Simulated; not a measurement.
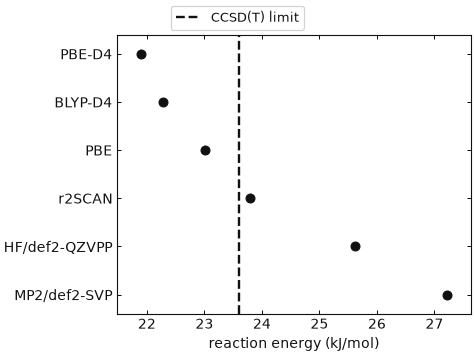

Electronic reaction energy of InN₂H₅ ([NH2][InH][NH2]) + C₂H₆CdO (C[CH2][Cd][OH]) → C₂H₈InN (C[CH2][InH][NH2]) + CdNH₃O ([NH2][Cd][OH]) (SMILES in brackets) at several levels (functionals in def2-TZVPP unless a basis is named), isolated molecules at PBE0-D4 triple-zeta geometries, minima by their frequencies, no zero-point or thermal terms. The line is frozen-core CCSD(T) at the basis limit (MP2 extrapolated from triple and quadruple zeta, plus CCSD(T) less MP2 in a smaller set). No dispersion term is added to PBE and r2SCAN. The distance of MP2/def2-SVP to the limit includes basis error. Core potentials past Kr.

**What do zero-point energy and temperature add?**

Zero-point change −0.2 kJ/mol; at 298.15 K and 1 bar the CCSD(T) limit plus thermal terms gives an enthalpy of reaction of 23.5 and a free energy of 23.6 kJ/mol (harmonic PBE0-D4 modes, ideal gas).

**Which level comes closest to the line (CCSD(T) limit), and which misses most?**

Closest r2SCAN (23.8 kJ/mol), against 23.6 kJ/mol; farthest MP2/def2-SVP (27.2 kJ/mol).

Known limits of this run: outer-core shells are correlated without core-valence functions, which makes the correlated values less sure; spin-orbit coupling is left out, and with In it can shift these values; one conformer of each flexible molecule.
